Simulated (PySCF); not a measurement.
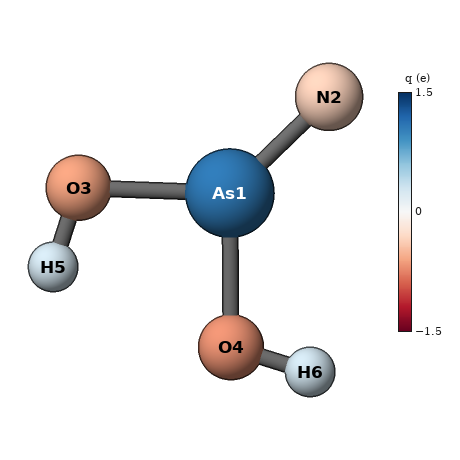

Atoms are coloured by their atomic polar tensor charges. The computed structure is the end point of a PBE/def2-SVP optimisation. Method: RKS-based PBE, As def2-SVP, N def2-SVP, O def2-SVP, H def2-SVP; non-relativistic; density fitting (PySCF 2.14.0).

Which atom carries the highest charge (most positive or least negative)?

Answer. As1 (1.06 e).

And the lowest?

Answer. O4 (−0.67 e).

Give the atomic polar tensor charges atom by atom.

| atom | value (e) |
| --- | --- |
| As1 | 1.06 |
| N2 | −0.34 |
| O3 | −0.61 |
| O4 | −0.67 |
| H5 | 0.27 |
| H6 | 0.29 |

This isn't the lowest structure that the search found: a singlet minimum of Cs symmetry lies 95 kJ/mol lower at the level of the geometry.

One of the runs behind this, made with PySCF (6 atoms in its input), took 85 s (wall time) on 2 threads of Arm Neoverse V2. The host was shared with other jobs.
